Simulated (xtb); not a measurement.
# Energy and gradient calculation of C2H9ClGaN

- system: C2H9ClGaN, SMILES C[NH+](C)[GaH2-][Cl]
- method: GFN2-xTB (xtb 6.7.1)

The geometry comes from this level: GFN2-xTB.

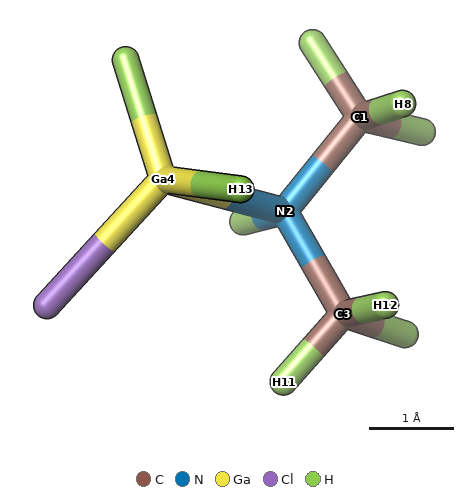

Fig. 1: The structure (stick view, seen at a tilt; atoms are numbered from 1 in the order of the input). Sticks mark near contacts.

### Input (struc.tmol)
```
$coord
     -0.292340631480     -1.359317795966      2.530532253486  c
      0.625669422602      0.344440380736      0.563648611192  n
      2.325345790875     -0.933959342574     -1.195535232744  c
     -2.499786409439      1.995626376650     -1.518149276741  ga
     -0.754983381310      4.879972052450     -3.557957450184  cl
      1.260541811432     -2.209203223255      3.600684157862  h
     -1.522061009819     -0.314771680579      3.812881504396  h
     -1.404879092831     -2.851445543970      1.642814509182  h
      1.611086007550      1.771164707567      1.413855291923  h
      3.950963792323     -1.773356789871     -0.231056813258  h
      2.983159454857      0.421257747702     -2.604798490184  h
      1.273014003854     -2.417885679197     -2.169386693809  h
     -3.346742761235     -0.389869396772     -3.010182538439  h
     -4.208949202856      2.837385981603      0.722650167318  h
$end
```

### File input.inp
```
$chrg 0
$spin 0
$end
```

Command:
```bash
xtb struc.tmol --gfn2 --grad -I input.inp > run.log 2> xtb.err
```

### What the program printed
```
* xtb version 6.7.1
   ID    Z sym.   atoms
    1    6 c      1, 3
    2    7 n      2
    3   31 ga     4
    4   17 cl     5
    5    1 h      6-14

           -------------------------------------------------
          |                Calculation Setup                |
           -------------------------------------------------

          program call               : xtb struc.tmol --gfn2 --grad -I input.inp
          coordinate file            : struc.tmol
          omp threads                :                     1

           -------------------------------------------------
          |                 G F N 2 - x T B                 |
           -------------------------------------------------

      * Hamiltonian:
        H0-scaling (s, p, d)           1.850000    2.230000    2.230000
        zeta-weighting                 0.500000
      * Dispersion:
        s8                             2.700000
        a1                             0.520000
        a2                             5.000000
        s9                             5.000000
      * Repulsion:
        kExp                           1.500000    1.000000
        rExp                           1.000000
      * Coulomb:
        alpha                          2.000000
        third order                    shell-resolved
        anisotropic                    true
        a3                             3.000000
        a5                             4.000000
        cn-shift                       1.200000
        cn-exp                         4.000000
        max-rad                        5.000000

          ...................................................
          :                      SETUP                      :
          :.................................................:
          :  # basis functions                  41          :
          :  # atomic orbitals                  39          :
          :  # shells                           21          :
          :  # electrons                        32          :
          :  max. iterations                   250          :
          :  Hamiltonian                  GFN2-xTB          :
          :  restarted?                      false          :
          :  GBSA solvation                  false          :
          :  PC potential                    false          :
          :  electronic temp.          300.0000000     K    :
          :  accuracy                    1.0000000          :
          :  -> integral cutoff          0.2500000E+02      :
          :  -> integral neglect         0.1000000E-07      :
          :  -> SCF convergence          0.1000000E-05 Eh   :
          :  -> wf. convergence          0.1000000E-03 e    :
          :  Broyden damping             0.4000000          :
          :  net charge                          0          :
          :  unpaired electrons                  0          :
          ...................................................

 iter      E             dE          RMSdq      gap      omega  full diag
   1    -17.6418162 -0.176418E+02  0.525E+00    6.73       0.0  T
   2    -17.7613025 -0.119486E+00  0.612E+00    7.63       1.0  T
   3    -17.7626913 -0.138883E-02  0.542E+00    7.61       1.0  T
   4    -17.7650517 -0.236034E-02  0.676E-01    7.46       1.0  T
   5    -17.7651566 -0.104936E-03  0.178E-01    7.49       1.0  T
   6    -17.7651892 -0.325279E-04  0.952E-02    7.48       1.0  T
   7    -17.7652079 -0.187198E-04  0.611E-02    7.48       1.0  T
   8    -17.7652186 -0.107114E-04  0.334E-02    7.48       1.0  T
   9    -17.7652247 -0.613878E-05  0.869E-03    7.48       3.1  T
  10    -17.7652249 -0.225573E-06  0.475E-03    7.48       5.6  T
  11    -17.7652250 -0.723608E-07  0.197E-03    7.48      13.6  T
  12    -17.7652250 -0.177219E-07  0.115E-03    7.48      23.3  T
  13    -17.7652250 -0.691504E-08  0.630E-04    7.48      42.4  T
  14    -17.7652250 -0.861800E-09  0.146E-04    7.48     182.6  T

   *** convergence criteria satisfied after 14 iterations ***

         #    Occupation            Energy/Eh            Energy/eV
      -------------------------------------------------------------
         1        2.0000           -1.0415750             -28.3427
       ...           ...                  ...                  ...
        10        2.0000           -0.4985789             -13.5670
        11        2.0000           -0.4967713             -13.5178
        12        2.0000           -0.4422127             -12.0332
        13        2.0000           -0.4245694             -11.5531
        14        2.0000           -0.4226963             -11.5022
        15        2.0000           -0.4198497             -11.4247
        16        2.0000           -0.4031294             -10.9697 (HOMO)
        17                         -0.1282331              -3.4894 (LUMO)
        18                         -0.0943441              -2.5672
        19                         -0.0540567              -1.4710
        20                         -0.0261007              -0.7102
        21                         -0.0037816              -0.1029
       ...                                ...                  ...
        39                          1.4405849              39.2003
      -------------------------------------------------------------
                  HL-Gap            0.2748963 Eh            7.4803 eV
             Fermi-level           -0.2656812 Eh           -7.2296 eV

 SCC (total)                   0 d,  0 h,  0 min,  0.017 sec
 SCC setup                      ...        0 min,  0.000 sec (  0.769%)
 Dispersion                     ...        0 min,  0.000 sec (  0.513%)
 classical contributions        ...        0 min,  0.000 sec (  0.200%)
 integral evaluation            ...        0 min,  0.003 sec ( 16.006%)
 iterations                     ...        0 min,  0.010 sec ( 60.637%)
 molecular gradient             ...        0 min,  0.004 sec ( 21.188%)
 printout                       ...        0 min,  0.000 sec (  0.600%)

         :::::::::::::::::::::::::::::::::::::::::::::::::::::
         ::                     SUMMARY                     ::
         :::::::::::::::::::::::::::::::::::::::::::::::::::::
         :: total energy             -17.614786835525 Eh    ::
         :: gradient norm              0.000654872660 Eh/a0 ::
         :: HOMO-LUMO gap              7.480308629982 eV    ::
         ::.................................................::
         :: SCC energy               -17.765202176675 Eh    ::
         :: -> isotropic ES            0.025795360496 Eh    ::
         :: -> anisotropic ES          0.003709236542 Eh    ::
         :: -> anisotropic XC          0.008143126855 Eh    ::
         :: -> dispersion             -0.009235225535 Eh    ::
         :: repulsion energy           0.150415341150 Eh    ::
         :: add. restraining           0.000000000000 Eh    ::
         :: total charge               0.000000000000 e     ::
         :::::::::::::::::::::::::::::::::::::::::::::::::::::

           -------------------------------------------------
          |                Property Printout                |
           -------------------------------------------------

    * Orbital Energies and Occupations

         #    Occupation            Energy/Eh            Energy/eV
      -------------------------------------------------------------
         1        2.0000           -1.0415750             -28.3427
       ...           ...                  ...                  ...
         4        2.0000           -0.6215804             -16.9141
         5        2.0000           -0.5873071             -15.9814
         6        2.0000           -0.5721035             -15.5677
         7        2.0000           -0.5592476             -15.2179
         8        2.0000           -0.5320947             -14.4790
         9        2.0000           -0.5135792             -13.9752
        10        2.0000           -0.4985789             -13.5670
        11        2.0000           -0.4967713             -13.5178
        12        2.0000           -0.4422127             -12.0332
        13        2.0000           -0.4245694             -11.5531
        14        2.0000           -0.4226963             -11.5022
        15        2.0000           -0.4198497             -11.4247
        16        2.0000           -0.4031294             -10.9697 (HOMO)
        17                         -0.1282331              -3.4894 (LUMO)
        18                         -0.0943441              -2.5672
        19                         -0.0540567              -1.4710
        20                         -0.0261007              -0.7102
        21                         -0.0037816              -0.1029
        22                          0.0148715               0.4047
        23                          0.0385068               1.0478
        24                          0.0452928               1.2325
        25                          0.0457419               1.2447
        26                          0.0561651               1.5283
        27                          0.0629533               1.7130
       ...                                ...                  ...
        39                          1.4405849              39.2003
      -------------------------------------------------------------
                  HL-Gap            0.2748963 Eh            7.4803 eV
             Fermi-level           -0.2656812 Eh           -7.2296 eV

     #   Z          covCN         q      C6AA      α(0)
     1   6 c        3.704    -0.043    21.494     6.628
     2   7 n        3.386    -0.108    23.349     7.177
     3   6 c        3.707    -0.041    21.463     6.622
     4  31 ga       3.340    -0.075   220.767    33.320
     5  17 cl       0.793    -0.167   104.250    15.619
     6   1 h        0.924     0.047     2.353     2.399
     7   1 h        0.924     0.076     2.022     2.224
     8   1 h        0.924     0.079     1.990     2.206
     9   1 h        0.860     0.180     1.215     1.727
    10   1 h        0.924     0.046     2.366     2.406
    11   1 h        0.924     0.081     1.964     2.192
    12   1 h        0.924     0.078     2.003     2.213
    13   1 h        0.904    -0.077     4.838     3.441
    14   1 h        0.904    -0.076     4.812     3.432

 Mol. C6AA /au·bohr⁶  :       2781.885121
 Mol. C8AA /au·bohr⁸  :     115847.264821
 Mol. α(0) /au        :         91.606514

Wiberg/Mayer (AO) data.
largest (>0.10) Wiberg bond orders for each atom

 ---------------------------------------------------------------------------
     #   Z sym  total        # sym  WBO       # sym  WBO       # sym  WBO
 ---------------------------------------------------------------------------
     1   6 c    3.967 --     2 n    0.999     6 h    0.978     8 h    0.971
                             7 h    0.968
     2   7 n    3.502 --     1 c    0.999     3 c    0.997     9 h    0.931
                             4 ga   0.474
     3   6 c    3.966 --     2 n    0.997    10 h    0.978    12 h    0.968
                            11 h    0.964
     4  31 ga   3.526 --     5 cl   1.294    13 h    0.808    14 h    0.808
                             2 n    0.474
     5  17 cl   1.438 --     4 ga   1.294
     6   1 h    0.996 --     1 c    0.978
     7   1 h    0.994 --     1 c    0.968
     8   1 h    0.994 --     1 c    0.971
     9   1 h    0.968 --     2 n    0.931
    10   1 h    0.998 --     3 c    0.978
    11   1 h    0.993 --     3 c    0.964
    12   1 h    0.994 --     3 c    0.968
    13   1 h    0.994 --     4 ga   0.808
    14   1 h    0.994 --     4 ga   0.808
 ---------------------------------------------------------------------------

Topologies differ in total number of bonds
Writing topology from bond orders to xtbtopo.mol

molecular dipole:
                 x           y           z       tot (Debye)
 q only:        1.391      -1.361       1.218
   full:        1.480      -1.343       1.383       6.178
molecular quadrupole (traceless):
                xx          xy          yy          xz          yz          zz
 q only:        0.968       3.183      -2.573      -3.087       4.357       1.605
  q+dip:        1.167       2.811      -2.574      -1.476       5.565       1.407
   full:        2.235       1.708      -3.551      -0.217       5.025       1.317

           -------------------------------------------------
          | TOTAL ENERGY              -17.614786835525 Eh   |
          | GRADIENT NORM               0.000654872660 Eh/α |
          | HOMO-LUMO GAP               7.480308629982 eV   |
           -------------------------------------------------

------------------------------------------------------------------------
------------------------------------------------------------------------
 total:
 *  cpu-time:     0 d,  0 h,  0 min,  0.030 sec
 * ratio c/w:     1.000 speedup
 SCF:
 *  cpu-time:     0 d,  0 h,  0 min,  0.017 sec
 * ratio c/w:     1.000 speedup
```

### Standard error
```
normal termination of xtb
```

### Summary

| quantity | value |
| --- | --- |
| outcome | converged |
| electrons treated | 32 |
| total energy | −17.614787 hartree |
| dispersion energy | −0.009235 hartree |
| basis functions | 41 |
| largest force | 0.019 eV/Å |
| HOMO | −10.97 eV |
| LUMO | −3.49 eV |
| dipole moment | 6.18 D |
| hardware | 1 thread of Intel Xeon @ 2.50GHz (Skylake/Cascade Lake), 64 GiB of memory available, shared host |
| peak memory | 0.07 GiB |
